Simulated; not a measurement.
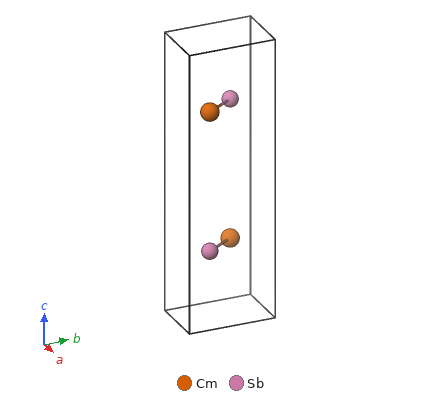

The structure; the drawing may span several cells.

Structure (in its standard cell), coordinates from a relaxation at fixed volume with the program, DFT PBEsol, scalar-relativistic, plane waves, PAW; the starting structure was generated, so it need not be a known form of this composition:

Space group P6_3/mmc (No. 194). a = 5.117 Å, b = 5.117 Å, c = 12.569 Å, α = 90.00°, β = 90.00°, γ = 120.00°
```csv
atom,site,symmetry,x,y,z
Cm,2c,-6m2,0.3333,0.6667,0.2500
Sb,2d,-6m2,0.3333,0.6667,0.7500
```

Predict the [001] zone-axis pattern (120 kV, kinematic, B = 1 Å²).

The spots form a hexagonal net with both shortest vectors at d = 4.43 Å, 60.0° apart. They are 1 -1 0 and 1 0 0. The pattern has symmetry 6mm. No reflection of this zone is absent.

Strongest reflections with d > 1.36 Å, one of each family (|F|² from tabulated Gaussian fits of the electron scattering factors, times a small damping for the curvature of the Ewald sphere):

```csv
hkl,d (Å),I (strongest = 100)
2 -1 0,2.558,100
1 0 0,4.431,52
3 0 0,1.477,32
2 0 0,2.216,19
3 -1 0,1.675,11
```

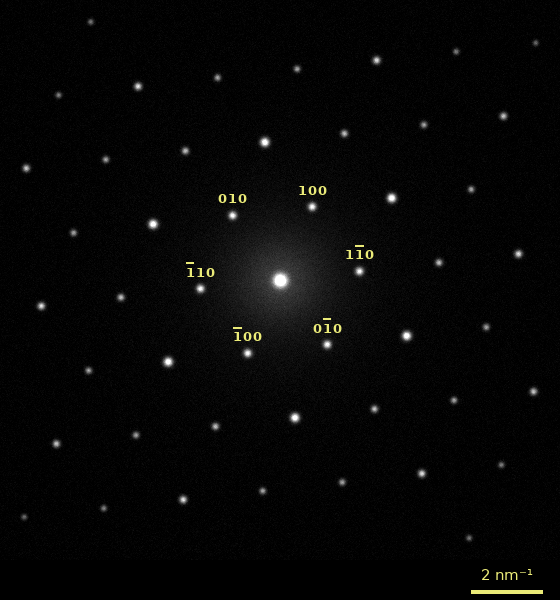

Calculated pattern, seen from the source side with [001] pointing towards the source.

The PBEsol fixed-volume relaxation behind this (4 atoms in its input) took 53 s (wall time) on 4 threads (processor not recorded). The program was a development build.
